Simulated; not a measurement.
# Ta2As3: a trial structure relaxed

Aim: relax Ta2As3 from this start, Mg3P2 type (Pn-3m, No. 224), and see where it ends.

Computed with an electronic-structure code (DFT PBE, scalar-relativistic, plane waves, PAW, unless a step's input says otherwise).

## (1) The starting structure

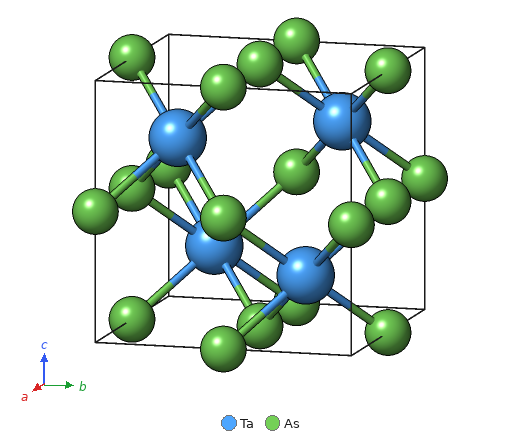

The starting structure, seen slightly off an axis (tantalum blue, arsenic green). Atoms on the faces are drawn again on the opposite ones.

Coordinates:

```
Ta As
1.0
     6.03420    0.00000    0.00000
     0.00000    6.03420    0.00000
     0.00000    0.00000    6.03420
Ta As
4 6
Direct
  0.25000 0.25000 0.25000
  0.25000 0.75000 0.75000
  0.75000 0.75000 0.25000
  0.75000 0.25000 0.75000
  0.00000 0.50000 0.50000
  0.00000 0.50000 0.00000
  0.50000 0.00000 0.50000
  0.00000 0.00000 0.50000
  0.50000 0.00000 0.00000
  0.50000 0.50000 0.00000
```

## (2) Probe: one point at the start

Input file input.yaml:

```yaml
crystal:
  lattice:
    - [6.0341999038, 0.0, 0.0]
    - [0.0, 6.0341999038, 0.0]
    - [0.0, 0.0, 6.0341999038]
  atoms:
    - { symbol: Ta, position: [0.25, 0.25, 0.25] }
    - { symbol: Ta, position: [0.25, 0.75, 0.75] }
    - { symbol: Ta, position: [0.75, 0.75, 0.25] }
    - { symbol: Ta, position: [0.75, 0.25, 0.75] }
    - { symbol: As, position: [0.0, 0.5, 0.5] }
    - { symbol: As, position: [0.0, 0.5, 0.0] }
    - { symbol: As, position: [0.5, 0.0, 0.5] }
    - { symbol: As, position: [0.0, 0.0, 0.5] }
    - { symbol: As, position: [0.5, 0.0, 0.0] }
    - { symbol: As, position: [0.5, 0.5, 0.0] }
basis:
  ecutwfc: 420
kpoints:
  mp_grid: { grid: [4, 4, 4] }
hamiltonian:
  xc: pbe
scf:
  occupations: { method: gaussian, width: 0.1 }
  lower_state_search: "off"
output:
  forces: true
  stress: true
  eigenvalues: true
```

On the command line:

```
> dft run input.yaml --threads 1 --pin off --max-ram 2560MiB --backend cpu --events-out ev --progress --plain --runs-dir out
```

Standard output, shortened:

```text
Warning: RAYON_NUM_THREADS=1 ignored (pool sized by the plan → 1); use --threads N
[...]
Pseudopotentials: kind: paw
Pseudopotential: Ta, paw, valence charge 13, recommended cutoff 420 eV (normal), Ta.paw
Pseudopotential: As, paw, valence charge 15, recommended cutoff 420 eV (normal), As.paw
Functional definition: PBE
[...]
Crystal: 10 atoms, lattice volume = 219.715 Å³
Basis set: ecut = 420 eV, 4337 PW (Γ), exchange–correlation on 90×90×90 points (8 copies of the dense FFT grid, shifted against one another)
Bands: 86, of which v1, the nominal top of the filled ones, is band 71 counted from 1 (70 counted from 0)
Symmetry: 48 space group operations
Space group: Pn-3m (ITA 224), of the structure as read, at distance tolerance 6.0e-5 Å
[...]
Entropy (-TS):   -0.055889 eV (-5.589 meV/atom)
Fermi energy:    12.325476 eV
[...]
--- Forces (eV/Å), atoms counted from 1 ---
  atom   1  Ta     0.00000000     0.00000000    -0.00000000
  atom   2  Ta     0.00000000     0.00000000     0.00000000
  atom   3  Ta     0.00000000    -0.00000000     0.00000000
  atom   4  Ta     0.00000000     0.00000000    -0.00000000
  atom   5  As     0.00000000    -0.00000000     0.00000000
  atom   6  As    -0.00000000    -0.00000000     0.00000000
  atom   7  As     0.00000000     0.00000000    -0.00000000
  atom   8  As    -0.00000000     0.00000000    -0.00000000
[...]
--- Stress (GPa, compression-positive) ---
        4.613381      -0.000000       0.000000
        0.000000       4.613381       0.000000
        0.000000      -0.000000       4.613381
  P = ⅓ Tr σ = 4.6134 GPa (46.134 kbar)
--- Band table (eV; the first three rows and the last of 10) ---
[...]
```

Wall time 6.4 s (1 thread of Intel Xeon 6975P-C (Granite Rapids), shared host); peak memory 0.61 GiB.

The probe gives pressure 4.6 GPa, largest force 0.00 eV/Å, gap on this mesh none (metal). With stress or forces this large, a rough relaxation on a coarse mesh goes ahead of the careful one.

(Part 1 of 3 ends here.)
